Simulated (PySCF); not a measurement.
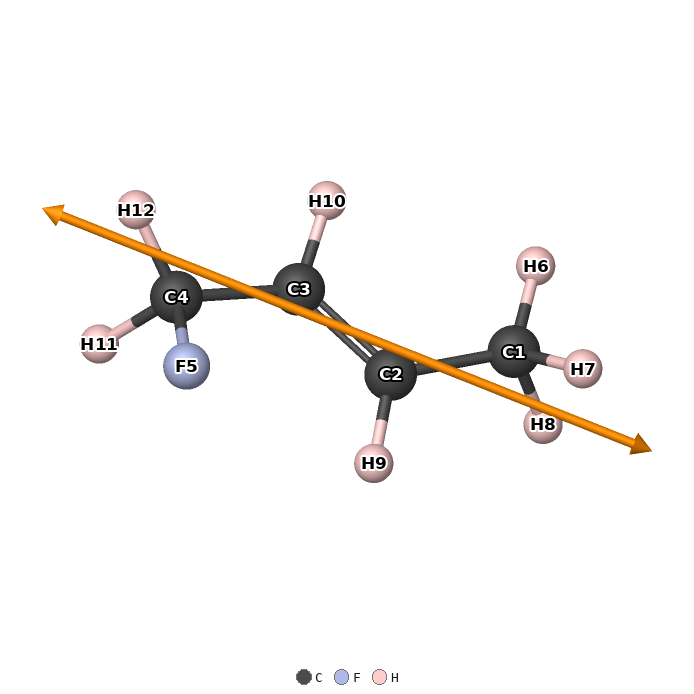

The double arrow shows the direction of the transition dipole to excited singlet state 1 (its length means nothing). Geometry: a frame of a GFN2-xTB molecular-dynamics simulation, not a minimum. Method: TDDFT PBE0/def2-SVPD, vertical, gas phase, core orbitals frozen in the response (PySCF 2.14.0).

### Where does the transition lie, and how strong is it?

6.55 eV (189 nm), oscillator strength 0.32, mainly HOMO → LUMO (weight 0.82); transition dipole 3.57 D.

The TDDFT PBE0/def2-SVPD run behind this (12 atoms in its input) took 32 s of wall time on one thread of Intel Xeon at 2.5 GHz, with a peak memory of 0.65 GiB. The host was shared with other jobs.
